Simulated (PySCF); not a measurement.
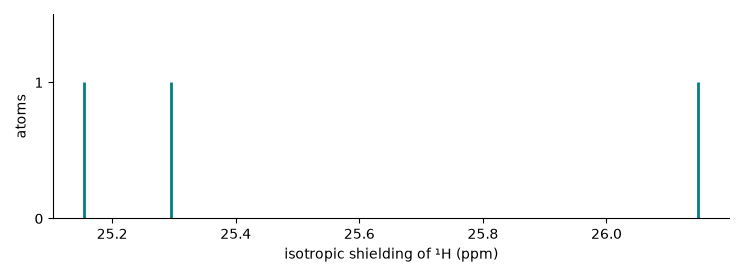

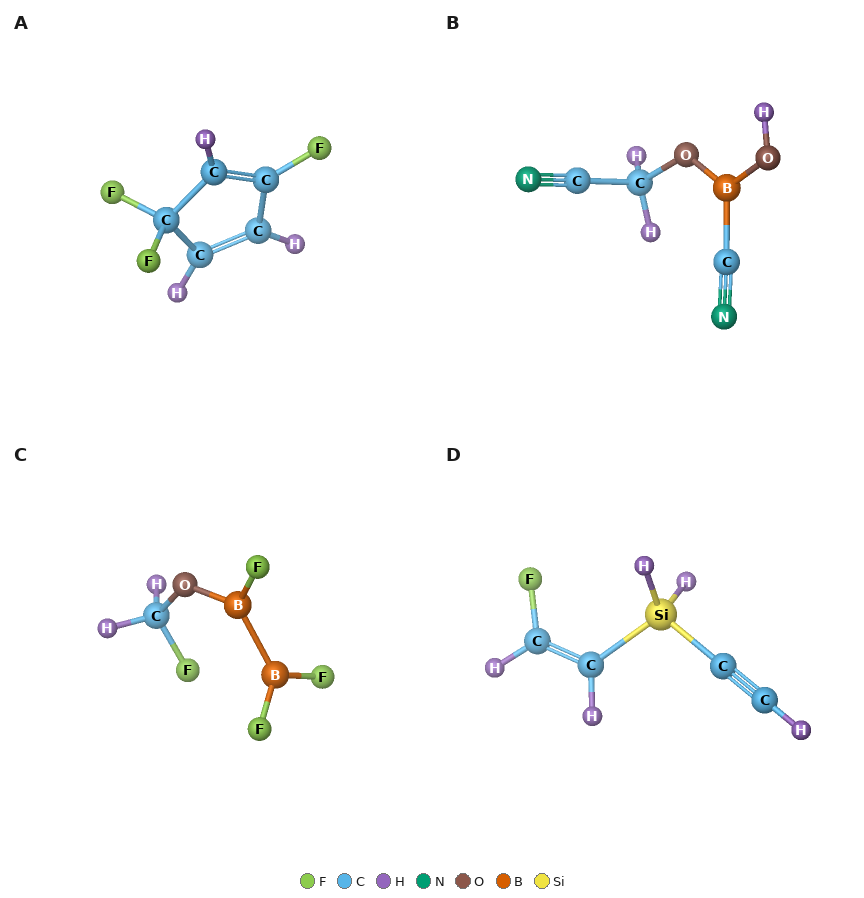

The sticks are computed shieldings of one of the molecules, for one fixed geometry (PBE0-D3(BJ)/def2-SVP) with near-equal lines merged to their mean. Low shielding means a high chemical shift. Method: GIAO PBE0/6-311+G(2d,p) NMR shielding, non-relativistic, gas phase (PySCF 2.14.0).

**Which molecule gives this pattern?**

A, `FC1=CC(F)(F)C=C1`. Its 3 H atoms give lines at 25.15, 25.30, 26.15 ppm.

Timing: 4 timed runs behind this (PBE0/6-311+G(2d,p) NMR shielding; inputs of 10 to 11 atoms) needed 21 to 32 s of wall time each, on one thread of Arm Neoverse V1. The hosts were shared with other jobs, which can slow a run.
